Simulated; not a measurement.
# Ba on Al(111): the work function

The potential energy of an electron, averaged over planes parallel to the surface, for a clean slab of Al(111) and one with Ba on its upper face (PBE). Zero is each slab's Fermi level.

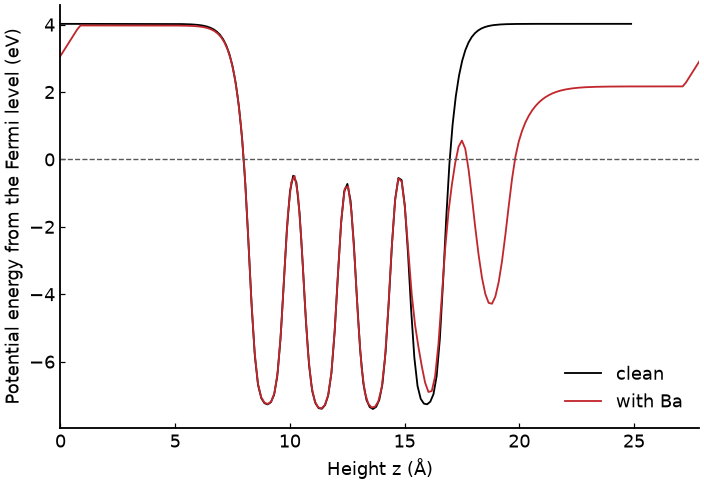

There is one Ba atom to 28.4 Å² of surface. Ba lowers the work function of the covered face from 4.02 to 2.16 eV; the bare lower face of the same slab stays at 3.97 eV. A drop means that the layer carries a dipole with its positive end outwards, of 0.29 e Å for each adsorbate. The slopes at the cell's edges are the counter-step of the dipole correction.

Unless a measurement is named, the values are calculated.

Wall times of the underlying runs (PBE, cutoff 420 eV), all on 2 threads of Arm Neoverse N1, shared host:

| run | formula | atoms | k-mesh | wall time |
| --- | --- | --- | --- | --- |
| relaxation of atoms | Al | 4 | 12×12×1 | 9.4 s |
| relaxation of atoms and DOS | BaAl16 | 17 | 6×6×1 | 2.5 min |
